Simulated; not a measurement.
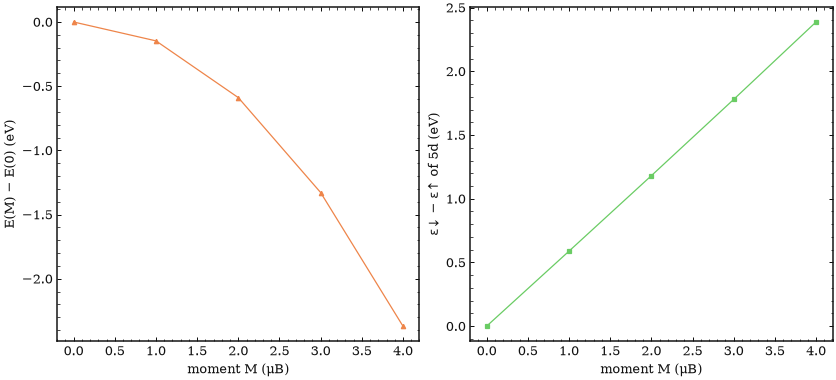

For Os in [Xe] 4f14 5d6 6s2, the spin moment of the 5d shell is fixed at a series of values. The calculation used the in-house radial solver at this level: scalar-relativistic Kohn-Sham, PBEsol, spin-polarised, spherical densities, finite nucleus. The plot shows the energy and the exchange splitting.

**What is the spin-polarisation energy, and which exchange integral follows?**

The energy falls with the moment, to −2.37 eV at M = 4 μB, the largest moment run, in line with Hund's first rule (at fractional spins the functional's fractional-spin error adds to the fall). A fit E = −I M²/4 gives an exchange integral I of about 0.59 eV, and the exchange splitting grows nearly in proportion to M, to 2.39 eV (0.60 eV per μB).

Cost: 5 timed runs behind this took 0.31 s of wall time each, on one thread (processor not recorded).
